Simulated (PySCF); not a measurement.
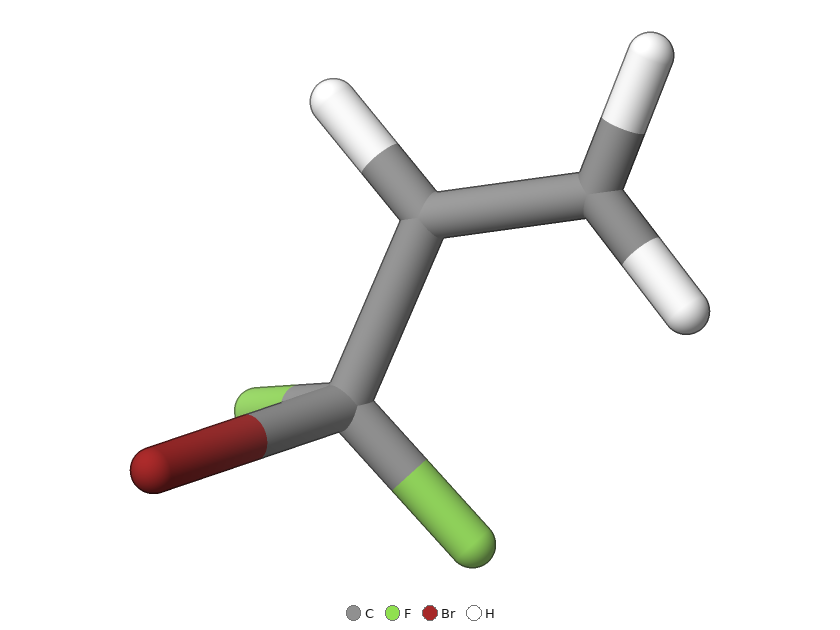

The picture shows a molecular structure as a stick model.

The geometry was computed by an optimisation with GFN2-xTB. No frequency run is at hand to confirm it as a minimum.

Count the atoms of each element.

C₃H₃BrF₂, 9 atoms: 3 carbon, 3 hydrogen, 1 bromine and 2 fluorine.

Count the bonded pairs by element.

3 C–H, 2 C–C, 2 C–F, 1 C–Br.

The parts below concern this one geometry. Atoms keep their numbers from picture to picture.

### Symmetry

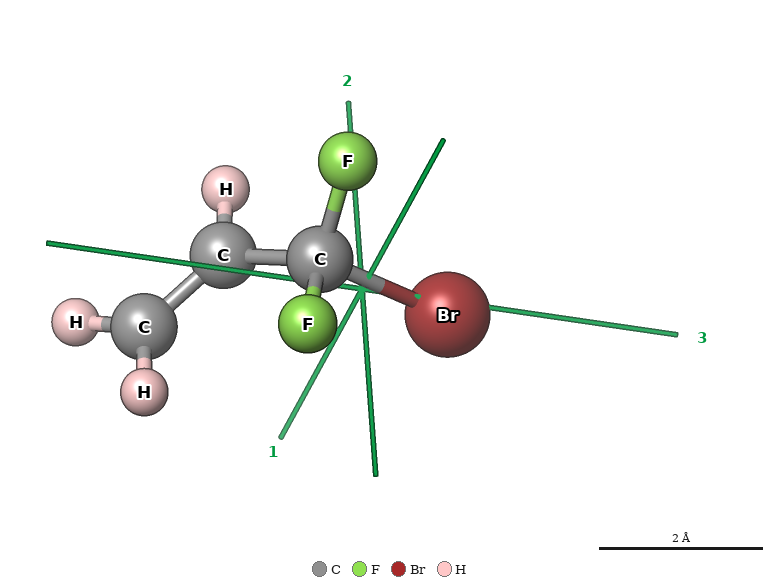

The three principal axes of inertia are drawn and numbered. Distant atoms are faded towards the background colour. No frequency run is at hand to confirm it as a minimum. Masses are those of the most abundant isotopes; constants are for the rigid equilibrium geometry.

Which line is the a axis (least moment of inertia), which b and which c?

a is line 3, b is line 1, c is line 2; the moments are 145, 310, 359 u Å².

What kind of rotor is it, and what are its rotational constants in GHz?

An asymmetric top (C1): A = 3.48, B = 1.63, C = 1.41 GHz. Ray's parameter κ is −0.78, nearer the prolate limit.

### Dipole moment

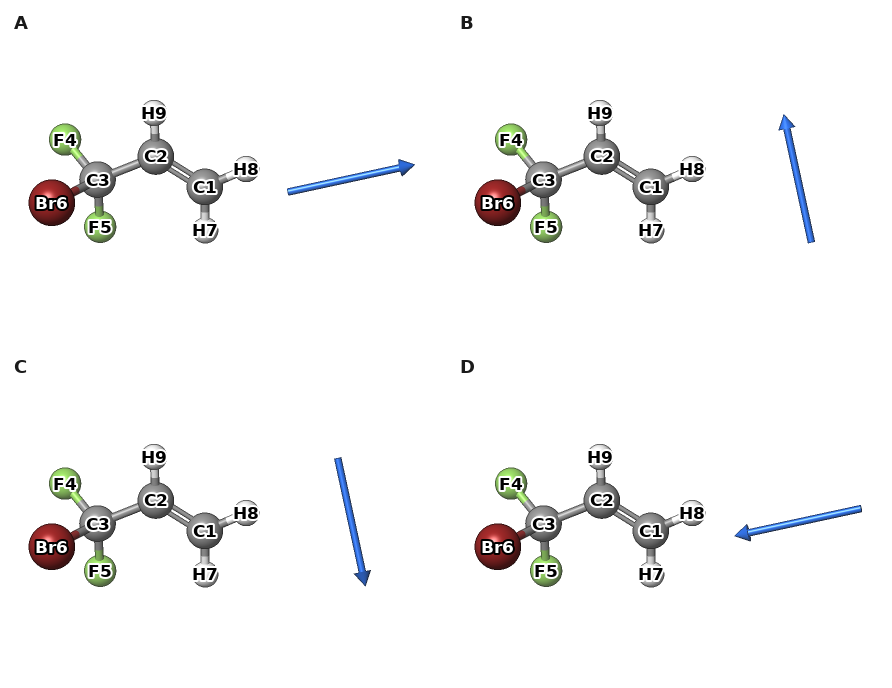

The same molecule four times, each with an arrow. No frequency run is at hand to confirm it as a minimum. Level of theory: ωB97X-D/def2-SVPD, gas phase (PySCF 2.14.0).

Which arrow points along the dipole moment, from the negative to the positive end?

A. The dipole moment is 2.50 D; it points from the side of Br6 to the side of H8 (the outermost atoms at the two ends).

### Excitation

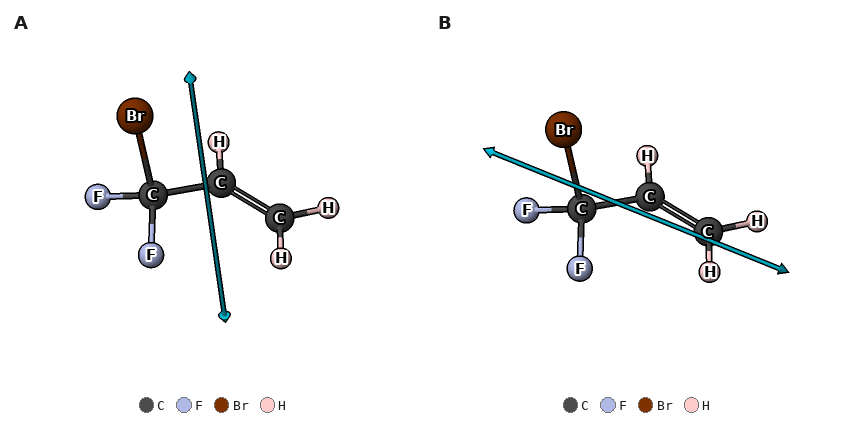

The double arrows show the directions of two transition dipoles from the ground state (lengths mean nothing). No frequency run is at hand to confirm it as a minimum. Level of theory: TDDFT ωB97X-D/def2-SVPD, vertical, gas phase, core orbitals frozen in the response (PySCF 2.14.0).

One belongs to singlet state 4 and one to singlet state 5. Which is which?

A: state 5, 7.65 eV (162 nm), oscillator strength 0.046, mainly HOMO−3 → LUMO (weight 0.80).
B: state 4, 7.58 eV (164 nm), oscillator strength 0.080, mainly HOMO → LUMO+1 (weight 0.82).

### Core levels

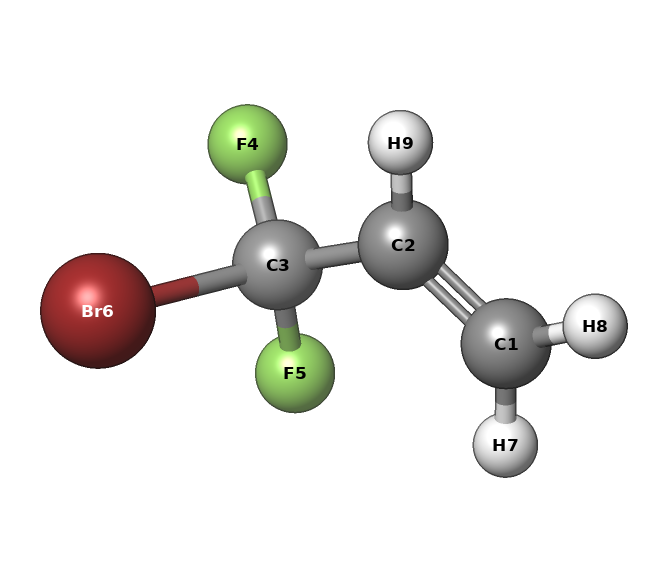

No frequency run is at hand to confirm it as a minimum. Properties computed with delta-SCF UKS SCAN, pcX-2 on the ionised atom, pcseg-1 elsewhere, spin-free X2C (PySCF 2.14.0).

Give the core-electron binding energies (to vacuum) of C1 1s, C2 1s, C3 1s, F4 1s.

```csv
atom,level,binding energy (eV)
C1,1s,291.2
C2,1s,291.7
C3,1s,296.9
F4,1s,693.7
```

The geometry is semi-empirical. Around Br such bond lengths and angles can be off by a tenth of an ångström or more and by several degrees, and values that hang on the shape move with them.

Run times: of two timed runs behind this (inputs of 9 atoms), the shorter took 29 s of wall time and the longer 31 s, on one thread (processor not recorded). Of these: TDDFT wB97X-D/def2-SVPD, 31 s.
